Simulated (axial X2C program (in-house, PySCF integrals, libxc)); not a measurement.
## Relativistic diatomic calculation, with input and output: CsB⁻

System: CsB⁻, single determinant with M_S = 3/2 and |Λ| = 0.
Method: r2SCAN0, spin-free X2C-1e, Cs dyall-acv3z, B dyall-av3z (cores contracted) (axial X2C program (in-house, PySCF integrals, libxc)).

### Key numbers

| quantity | value |
| --- | --- |
| outcome | converged; a filled level lies above zero |
| bond length rₑ | 2.916 Å |
| ωₑ | 219.9 cm⁻¹ |
| energy at the minimum | −7810.85791 hartree |
| depth below the fragments | 1.14 eV |
| largest ⟨S²⟩ along the curve | 3.76 |
| hardware | 1 thread of Arm Neoverse V1, 24 GiB of memory available, shared host |
| wall time | 13 s |
| peak memory | 0.86 GiB |

### Notes

The highest filled level (r2SCAN0, up to 0.40 eV) lies above zero. That is common for anions, where the functional's self-interaction leaves the outer electrons unbound; only the finite basis holds them, so such levels depend on it. Caveats: 5 of the 10 points asked for were kept; at some distances an empty level lies below a filled one, since the occupations are held fixed.

### Input file
```
{"zs": [55, 5], "q": -1, "bas": ["dyall-acv3z", "dyall-av3z"], "levels": ["PBE0", "HF", "r2SCAN0"], "cc": true, "r0": 3.17, "thr": -2.0, "nmax": 90, "npts": 10, "nst": 2, "ntry": 6}
```

The line is the task of a batch: nuclear charges, charge, bases, the levels to run, a first guess of the distance and further settings. This report covers r2SCAN0 without spin-orbit coupling. The log is that of the reference distance 2.885 Å.

Launched within a batch (the task file carries these settings):
```bash
python <driver script> task.json out
```

### Log
```
spin-free X2C-1e  r2SCAN0
basis functions 209  fitting functions 1088  grid points 5087
iter        total energy     max residual
   1      -7810.855046061     1.24e-01
   2      -7810.857752033     2.61e-03
   3      -7810.857826595     5.81e-03
   4      -7810.857865716     1.09e-03
   5      -7810.857874887     6.23e-04
   6      -7810.857878518     6.18e-04
   7      -7810.857879697     1.71e-04
   8      -7810.857880088     9.47e-05
   9      -7810.857880307     1.55e-04
  10      -7810.857880447     7.50e-05
  11      -7810.857880522     1.86e-05
  12      -7810.857880554     3.27e-05
  13      -7810.857880565     1.79e-05
  14      -7810.857880570     4.93e-06
converged
one-electron -10785.08985644  Coulomb 3122.29384038  exact exchange -48.83268435  xc functional -149.67068207  nuclear repulsion 50.44150191
```

### The points of the curve

```csv
R (Å),E (hartree),"dipole (D; origin at the first atom, positive when the second is positive)",highest filled (eV),lowest empty (eV)
2.712,−7810.856208,1.50,0.40,0.17
2.798,−7810.857391,0.56,0.38,0.21
2.885,−7810.857881,−0.34,0.36,0.30
2.986,−7810.857760,−1.33,0.33,0.34
3.087,−7810.857088,−2.27,0.30,0.43
```

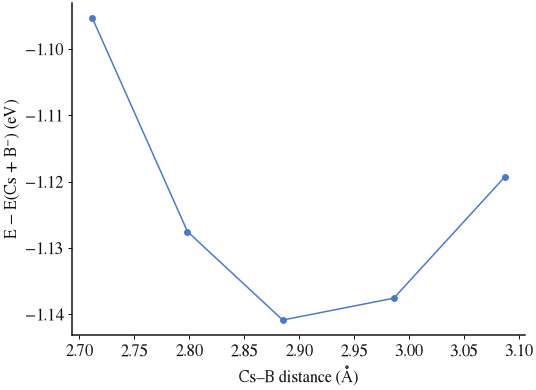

**Figure 1.** Energy at 5 bond lengths, for one set of occupations held fixed; the line joins the points. A polynomial of degree 3 through 5 points gives rₑ = 2.916 Å, ωₑ = 219.9 cm⁻¹ and Bₑ = 0.1949 cm⁻¹. The minimum lies 1.14 eV below Cs + B⁻, each computed as one determinant at the same level.

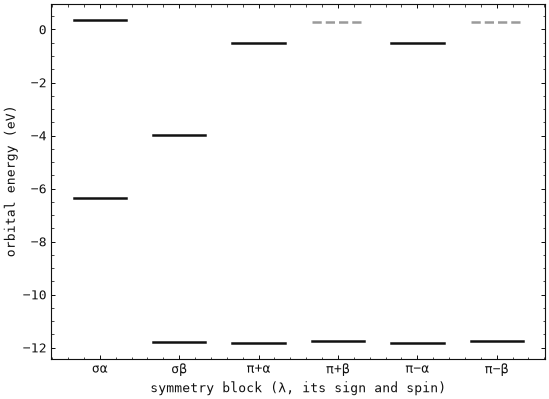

**Figure 2.** Orbital energies near the frontier at 2.88 Å, filled (solid) and empty (dashed); a label such as π−α means λ = −1 and α spin. The highest filled orbital (σα; 61 % Cs s, 27 % Cs p) lies at 0.36 eV, the lowest empty one (π+β; 100 % Cs p) at 0.30 eV. A filled level above zero is held only by the finite basis .
